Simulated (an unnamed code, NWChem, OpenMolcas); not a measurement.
## Computed against measured: atomisation enthalpy at 298 K

6 molecules of light elements (H to F); the atomisation enthalpy at 298 K in kJ/mol, computed less measured. Shapes, held fixed at every level: PBE0-D4/def2-TZVP. Flexible molecules stand in one conformer, not always the lowest. Thermal terms are harmonic and unscaled (PBE0-D4/def2-TZVP); the spin-orbit lowering of the free atoms is taken from their spectra. Programs: unnamed code, NWChem 7.3.0, OpenMolcas 26.06. A level may come from different programs for different species; with the same settings they agree closely. Measured values: Active Thermochemical Tables, CRC Handbook of Chemistry and Physics, NIST-JANAF tables.

Levels: A = HF/def2-SVP; B = BHLYP/def2-SVPD; C = wB97M-V/def2-TZVPP.

```json
{"molecule": "B(OH)F2 (difluorohydroxyborane)", "from tabulated heats": "2280", "A": "-565", "B": "-96", "C": "+12"}
{"molecule": "C2HF3 (trifluoroethylene)", "from tabulated heats": "2378", "A": "-773", "B": "-120", "C": "+21"}
{"molecule": "C2H4O (oxirane)", "from tabulated heats": "2608", "A": "-776", "B": "-89", "C": "+5"}
{"molecule": "C3H4 (propyne)", "from tabulated heats": "2837", "A": "-725", "B": "-77", "C": "-1"}
{"molecule": "CH4N2O (urea)", "from tabulated heats": "3029", "A": "-1093", "B": "-106", "C": "+14"}
{"molecule": "C3H5N (propanenitrile)", "from tabulated heats": "3661", "A": "-1023", "B": "-104", "C": "+3"}
```

(1) Sum up the errors.

Answers

(1) 
```json
{"level": "HF/def2-SVP", "kind": "Hartree–Fock", "mean error": "-825.8", "mean absolute error": "825.8", "worst case": "CH4N2O"}
{"level": "BHLYP/def2-SVPD", "kind": "global hybrid", "mean error": "-98.7", "mean absolute error": "98.7", "worst case": "C2HF3"}
{"level": "wB97M-V/def2-TZVPP", "kind": "range-separated hybrid", "mean error": "+9.0", "mean absolute error": "9.3", "worst case": "C2HF3"}
```

On this set wB97M-V/def2-TZVPP has the smallest mean absolute error and HF/def2-SVP the largest. HF/def2-SVP is too low in 6 of 6; BHLYP/def2-SVPD is too low in 6 of 6; wB97M-V/def2-TZVPP is too high in 5 of 6. Heats of the atoms come from ATcT where it has them, that of boron, 570 kJ/mol, from recent work. The levels differ in basis as well as in method. The tabulated values of B(OH)F2, C2HF3, CH4N2O are in doubt (older tables, estimates, or at odds with other calculations) and kept here. Over the 3 molecules whose values aren't doubted the mean absolute errors are A 841.3; B 90.0; C 3.0. Hartree–Fock lacks correlation and underbinds. The set is small.

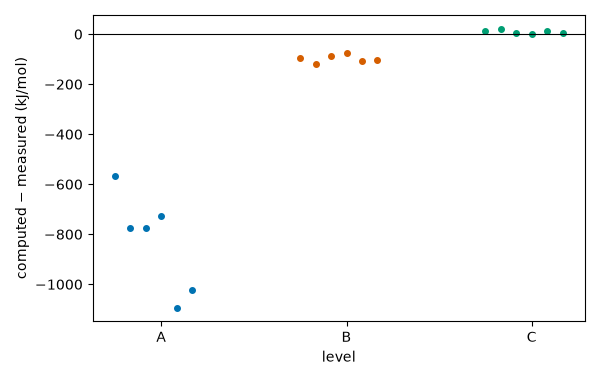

Errors of each level, one point a molecule.

Timing: runs on various Arm Neoverse and Intel Xeon processors (where recorded). Among them: wB97M-V/def2-TZVPP single point in the unnamed code (6 runs, 5 to 9 atoms), 2.3 to 5.5 s each on 2 to 4 threads; PBE0-D4/def2-TZVP vibrational analysis in the unnamed code (6 runs, 5 to 9 atoms), 15 to 55 s each on 2 to 4 threads. The times give a sense of scale. Some hosts were shared, so the times are rough. The unnamed code was a development build.
